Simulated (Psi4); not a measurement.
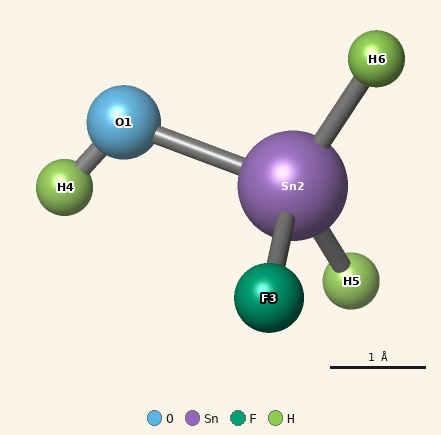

**Figure 1.** The structure (ball-and-stick view, seen at a tilt; atoms are numbered from 1 in the order of the input). Sticks mark near contacts.

Single-point calculation of SnH3OF

- system: SnH3OF, multiplicity 3
- method: TPSS/def2-SVPD, UKS, core potentials def2 (Psi4 1.11)

The geometry is that of the parent species in another charge or spin state. The geometry comes from this level: PBE0-D4/def2-TZVP.

**Input file (fh3osn.dat)**
```
memory 2200 mb

molecule {
  0 3
  O     -1.414400    -0.333000    -0.425000
  Sn     0.302300     0.255900     0.283700
  F      1.409100    -1.315100     0.302100
  H     -1.368600    -0.685700    -1.316700
  H      1.096100     1.317100    -0.782100
  H      0.017500     0.696700     1.891900
  symmetry c1
  no_reorient
  no_com
}

set globals {
  reference uks
  puream true
  e_convergence 1e-09
  d_convergence 1e-08
  scf_type pk
  dft_radial_points 99
  dft_spherical_points 590
  maxiter 100
}

result, w = energy('tpss/def2-SVPD', return_wfn=True)
print_variables()
```

Command:
```bash
psi4 -i fh3osn.dat -o fh3osn.out -n 1
```

**The program's output**
```
Psi4 1.11 release

   => Loading Basis Set <=

    Name: DEF2-SVPD
    Role: ORBITAL
    Keyword: BASIS

    !!!  WARNING: ECP capability is in beta. Please check occupations closely.  !!!

         ---------------------------------------------------------
                                   SCF
                              UKS Reference
                        1 Threads,   2098 MiB Core
         ---------------------------------------------------------

  ==> Geometry <==

    Molecular point group: c1
    Full point group: C1

    Geometry (in Angstrom), charge = 0, multiplicity = 3:

       Center              X                  Y                   Z               Mass
    ------------   -----------------  -----------------  -----------------  -----------------
         O           -1.414400000000    -0.333000000000    -0.425000000000    15.994914619570
         SN           0.302300000000     0.255900000000     0.283700000000   119.902201630000
         F            1.409100000000    -1.315100000000     0.302100000000    18.998403162730
         H           -1.368600000000    -0.685700000000    -1.316700000000     1.007825032230
         H            1.096100000000     1.317100000000    -0.782100000000     1.007825032230
         H            0.017500000000     0.696700000000     1.891900000000     1.007825032230

  Running in c1 symmetry.

  Rotational constants: A =      0.33154  B =      0.16111  C =      0.11793 [cm^-1]
  Rotational constants: A =   9939.40817  B =   4829.90173  C =   3535.35770 [MHz]
  Nuclear repulsion =  145.590402924990826

  Charge       = 0
  Multiplicity = 3
  Electrons    = 42
  Nalpha       = 22
  Nbeta        = 20

  ==> Algorithm <==

  SCF Algorithm Type is PK.
  DIIS enabled.
  MOM disabled.
  Fractional occupation disabled.
  Guess Type is SAD.
  Energy threshold   = 1.00e-09
  Density threshold  = 1.00e-08
  Integral threshold = 1.00e-12

  ==> Primary Basis <==

  Basis Set: DEF2-SVPD
    Blend: DEF2-SVPD
    Number of shells: 42
    Number of basis functions: 102
    Number of Cartesian functions: 109
    Spherical Harmonics?: true
    Max angular momentum: 2

  Core potential: DEF2-SVPD
    Number of shells: 4
    Number of ECP primitives: 18
    Number of ECP core electrons: 28
    Max angular momentum: 3

  ==> DFT Potential <==

   => LibXC <=

    Version 7.1.2

   => Composite Functional: TPSS <=

    TPSS Meta-GGA XC Functional

    Deriv               =              1
    GGA                 =           TRUE
    Meta                =           TRUE

    Exchange Hybrid     =          FALSE
    MP2 Hybrid          =          FALSE

   => Exchange Functionals <=

    1.0000   XC_MGGA_X_TPSS

   => Correlation Functionals <=

    1.0000   XC_MGGA_C_TPSS

   => LibXC Density Thresholds  <==

    XC_MGGA_C_TPSS:  1.00E-15
    XC_MGGA_X_TPSS:  1.00E-15

   => Molecular Quadrature <=

    Radial Scheme          =       TREUTLER
    Pruning Scheme         =           NONE
    Nuclear Scheme         =       TREUTLER

    Blocking Scheme        =         OCTREE
    BS radius alpha        =              1
    Pruning alpha          =              1
    Radial Points          =             99
    Spherical Points       =            590
    Total Points           =         337519
    Total Blocks           =           2478
    Max Points             =            256
    Max Functions          =            101
    Weights Tolerance      =       1.00E-15

  ==> Integral Setup <==

  Using in-core PK algorithm.
   Calculation information:
      Number of atoms:                   6
      Number of AO shells:              42
      Number of primitives:             73
      Number of atomic orbitals:       109
      Number of basis functions:       102

      Integral cutoff                 1.00e-12
      Number of threads:                 1

  Performing in-core PK
  Using 27599262 doubles for integral storage.
  We computed 398978 shell quartets total.
  Whereas there are 408156 unique shell quartets.

  ==> DiskJK: Disk-Based J/K Matrices <==

    J tasked:                  Yes
    K tasked:                   No
    wK tasked:                  No
    Memory [MiB]:              825
    Schwarz Cutoff:          1E-12

  Cached 33.3% of DFT collocation blocks in 0.711 [GiB].

  Minimum eigenvalue in the overlap matrix is 6.3801977411E-04.
  Reciprocal condition number of the overlap matrix is 9.3689629211E-05.
    Using symmetric orthogonalization.

  ==> Pre-Iterations <==

  SCF Guess: Superposition of Atomic Densities via on-the-fly atomic UHF (no occupation information).

   -------------------------
    Irrep   Nso     Nmo
   -------------------------
     A        102     102
   -------------------------
    Total     102     102
   -------------------------

  ==> Iterations <==

                        Total Energy        Delta E     RMS |[F,P]|

   @UKS iter SAD:  -389.57121151453197   -3.89571e+02   0.00000e+00
   @UKS iter   1:  -390.30754658129507   -7.36335e-01   9.99085e-03 DIIS/ADIIS
   @UKS iter   2:  -385.95748252540170    4.35006e+00   2.44779e-02 DIIS/ADIIS
   @UKS iter   3:  -390.47704109484215   -4.51956e+00   6.73891e-03 DIIS/ADIIS
   @UKS iter   4:  -390.33507157026497    1.41970e-01   8.94581e-03 DIIS/ADIIS
   @UKS iter   5:  -390.69171240568073   -3.56641e-01   3.41727e-03 DIIS/ADIIS
   @UKS iter   6:  -390.74074705160228   -4.90346e-02   2.41400e-03 DIIS/ADIIS
   @UKS iter   7:  -390.77018127697420   -2.94342e-02   1.57954e-03 DIIS/ADIIS
   @UKS iter   8:  -390.78321356162377   -1.30323e-02   2.89371e-04 DIIS/ADIIS
   @UKS iter   9:  -390.78222683885650    9.86723e-04   4.92048e-04 DIIS/ADIIS
   @UKS iter  10:  -390.78341722083030   -1.19038e-03   2.69986e-04 DIIS/ADIIS
   @UKS iter  11:  -390.78388289614060   -4.65675e-04   6.73670e-05 DIIS
   @UKS iter  12:  -390.78391674198440   -3.38458e-05   2.60403e-05 DIIS
   @UKS iter  13:  -390.78392094419485   -4.20221e-06   1.24099e-05 DIIS
   @UKS iter  14:  -390.78392086859247    7.56024e-08   1.26771e-05 DIIS
   @UKS iter  15:  -390.78392168888655   -8.20294e-07   6.35534e-06 DIIS
   @UKS iter  16:  -390.78392195805105   -2.69165e-07   1.15787e-06 DIIS
   @UKS iter  17:  -390.78392196844698   -1.03959e-08   1.55238e-07 DIIS
   @UKS iter  18:  -390.78392196858357   -1.36595e-10   8.13977e-08 DIIS
   @UKS iter  19:  -390.78392196863638   -5.28075e-11   2.03400e-08 DIIS
   @UKS iter  20:  -390.78392196863842   -2.04636e-12   1.19349e-08 DIIS
   @UKS iter  21:  -390.78392196863979   -1.36424e-12   2.38791e-09 DIIS
  Energy and wave function converged.

  ==> Post-Iterations <==

   Electrons on quadrature grid:
      Nalpha   =   21.9999997690 ; deviation = -2.310e-07
      Nbeta    =   20.0000002041 ; deviation = 2.041e-07
      Ntotal   =   41.9999999731 ; deviation = -2.695e-08

   @Spin Contamination Metric:   1.050289546E-02
   @S^2 Expected:                2.000000000E+00
   @S^2 Observed:                2.010502895E+00
   @S   Expected:                1.000000000E+00
   @S   Observed:                1.000000000E+00

    Orbital Energies [Eh]
    ---------------------

    Alpha Occupied:

       1A    -24.395985     2A    -18.963778     3A     -4.958565
       4A     -3.333086     5A     -3.330665     6A     -3.328610
       7A     -1.063541     8A     -1.010186     9A     -0.979552
      10A     -0.975979    11A     -0.973726    12A     -0.961033
      13A     -0.929895    14A     -0.533222    15A     -0.461742
      16A     -0.389730    17A     -0.375100    18A     -0.365997
      19A     -0.347489    20A     -0.333044    21A     -0.330139
      22A     -0.086514

    Alpha Virtual:

      23A     -0.051860    24A     -0.044570    25A      0.001089
      26A      0.022145    27A      0.040764    28A      0.063816
      29A      0.075614    30A      0.089499    31A      0.097602
      32A      0.112270    33A      0.127188    34A      0.132084
      35A      0.160150    36A      0.165607    37A      0.174590
      38A      0.200506    39A      0.210625    40A      0.219886
      41A      0.238628    42A      0.257021    43A      0.263322
      44A      0.280228    45A      0.285743    46A      0.310212
      47A      0.319784    48A      0.342765    49A      0.360557
      50A      0.386135    51A      0.394433    52A      0.417399
      53A      0.447805    54A      0.458138    55A      0.478196
      56A      0.526647    57A      0.551575    58A      0.570457
      59A      0.588299    60A      0.597727    61A      0.623179
      62A      0.648883    63A      0.673146    64A      0.708789
      65A      0.733082    66A      0.807150    67A      0.819296
      68A      0.831955    69A      0.872634    70A      0.913294
      71A      1.007454    72A      1.097568    73A      1.255667
      74A      1.355692    75A      1.405833    76A      1.525625
      77A      1.616016    78A      1.625857    79A      1.654052
      80A      1.680659    81A      1.711097    82A      1.755680
      83A      1.796090    84A      1.834270    85A      1.873954
      86A      1.978012    87A      2.015518    88A      2.219836
      89A      2.740968    90A      2.764416    91A      2.918209
      92A      2.939606    93A      3.305277    94A      3.306501
      95A      3.333676    96A      3.350512    97A      3.366356
      98A      3.791486    99A     15.672792   100A     15.830458
     101A     15.954984   102A     52.277962

    Beta Occupied:

       1A    -24.390596     2A    -18.948191     3A     -4.956391
       4A     -3.330613     5A     -3.328344     6A     -3.326457
       7A     -1.054336     8A     -0.997409     9A     -0.974316
      10A     -0.971953    11A     -0.969832    12A     -0.953767
      13A     -0.909682    14A     -0.514528    15A     -0.439222
      16A     -0.358615    17A     -0.354077    18A     -0.342941
      19A     -0.318945    20A     -0.303701

    Beta Virtual:

      21A     -0.281239    22A     -0.047580    23A     -0.038753
      24A     -0.020652    25A      0.012292    26A      0.043735
      27A      0.055022    28A      0.073891    29A      0.086030
      30A      0.099659    31A      0.110066    32A      0.125909
      33A      0.137203    34A      0.147465    35A      0.173365
      36A      0.174522    37A      0.185940    38A      0.210544
      39A      0.225125    40A      0.232745    41A      0.249096
      42A      0.272311    43A      0.278055    44A      0.292256
      45A      0.300114    46A      0.321955    47A      0.329507
      48A      0.353943    49A      0.372545    50A      0.398925
      51A      0.406508    52A      0.426491    53A      0.457062
      54A      0.470761    55A      0.490904    56A      0.540437
      57A      0.563919    58A      0.586589    59A      0.596133
      60A      0.604897    61A      0.631351    62A      0.661264
      63A      0.691544    64A      0.725768    65A      0.744754
      66A      0.814666    67A      0.827477    68A      0.838098
      69A      0.920668    70A      0.968799    71A      1.029210
      72A      1.134202    73A      1.273943    74A      1.371588
      75A      1.413570    76A      1.553323    77A      1.640504
      78A      1.692740    79A      1.705960    80A      1.723953
      81A      1.744886    82A      1.795234    83A      1.818039
      84A      1.863549    85A      1.903109    86A      2.022536
      87A      2.045905    88A      2.238011    89A      2.783518
      90A      2.807401    91A      2.957247    92A      2.958600
      93A      3.314501    94A      3.315684    95A      3.346368
      96A      3.357893    97A      3.376432    98A      3.819657
      99A     15.677518   100A     15.835101   101A     15.959204
     102A     52.279917

    Final Occupation by Irrep:
              A
    DOCC [    20 ]
    SOCC [     2 ]
    NA   [    22 ]
    NB   [    20 ]

  @UKS Final Energy:  -390.78392196863979

   => Energetics <=

    Nuclear Repulsion Energy =            145.5904029249908262
    One-Electron Energy =                -910.5795063019302233
    Two-Electron Energy =                 412.3298903413717653
    DFT Exchange-Correlation Energy =     -38.1247089330721778
    Empirical Dispersion Energy =           0.0000000000000000
    VV10 Nonlocal Energy =                  0.0000000000000000
    Total Energy =                       -390.7839219686397882

  UHF NO Occupations:
  HONO-2 :   20  A 1.9971423
  HONO-1 :   21  A 1.0000000
  HONO-0 :   22  A 1.0000000
  LUNO+0 :   23  A 0.0028577
  LUNO+1 :   24  A 0.0019269
  LUNO+2 :   25  A 0.0002237
  LUNO+3 :   26  A 0.0001221

Computation Completed

Properties will be evaluated at   0.000000,   0.000000,   0.000000 [a0]

Properties computed using the SCF density matrix

 Multipole Moments:

 ------------------------------------------------------------------------------------
     Multipole            Electronic (a.u.)      Nuclear  (a.u.)        Total (a.u.)
 ------------------------------------------------------------------------------------

 L = 1.  Multiply by 2.5417464519 to convert [e a0] to [Debye]
 Dipole X            :        -14.9299551           14.6686211           -0.2613340
 Dipole Y            :         14.9226473          -14.2523144            0.6703328
 Dipole Z            :        -10.4756284           10.1164598           -0.3591686
 Magnitude           :                                                    0.8041416

 ------------------------------------------------------------------------------------

	total time  =         78 seconds =       1.30 minutes

  Variable Map:
  ----------------------------------------------------------------------------
  "CURRENT ENERGY"              =>    -390.783921968640
  "CURRENT REFERENCE ENERGY"    =>    -390.783921968640
  "DD SOLVATION ENERGY"         =>       0.000000000000
  "DFT FUNCTIONAL TOTAL ENERGY" =>    -390.783921968640
  "DFT TOTAL ENERGY"            =>    -390.783921968640
  "DFT VV10 ENERGY"             =>       0.000000000000
  "DFT XC ENERGY"               =>     -38.124708933072
  "GRID ELECTRONS ALPHA"        =>      21.999999768976
  "GRID ELECTRONS BETA"         =>      20.000000204079
  "GRID ELECTRONS TOTAL"        =>      41.999999973055
  "NUCLEAR REPULSION ENERGY"    =>     145.590402924991
  "ONE-ELECTRON ENERGY"         =>    -910.579506301930
  "PCM POLARIZATION ENERGY"     =>       0.000000000000
  "PE ENERGY"                   =>       0.000000000000
  "SCF ITERATION ENERGY"        =>    -390.783921968640
  "SCF ITERATIONS"              =>      21.000000000000
  "SCF TOTAL ENERGY"            =>    -390.783921968640
  "TWO-ELECTRON ENERGY"         =>     412.329890341372
  "XC GRID RADIAL POINTS"       =>      99.000000000000
  "XC GRID SPHERICAL POINTS"    =>     590.000000000000
  "XC GRID TOTAL POINTS"        =>  337519.000000000000

  Array Variable Map:
  ----------------------------------------------------------------------------
  "CURRENT DIPOLE"              =>      -0.261334023018 ... -0.359168570340 1 by 3
  "SCF DIPOLE"                  =>      -0.261334023018 ... -0.359168570340 1 by 3
  "SCF TOTAL ENERGIES"          =>    -389.571211514532 ... -390.783921968640 1 by 22

    Psi4 run time: 0:01:18.25
```

**Results in brief**

- outcome: converged
- total energy: −390.783922 hartree
- basis functions: 102
- ⟨S²⟩: 2.011
- dipole moment: 2.04 D
- hardware: 1 thread of INTEL XEON PLATINUM @ 2.10GHz (Emerald Rapids), 24 GiB of memory available, shared host
- wall time: 80 s
- peak memory: 1.2 GiB
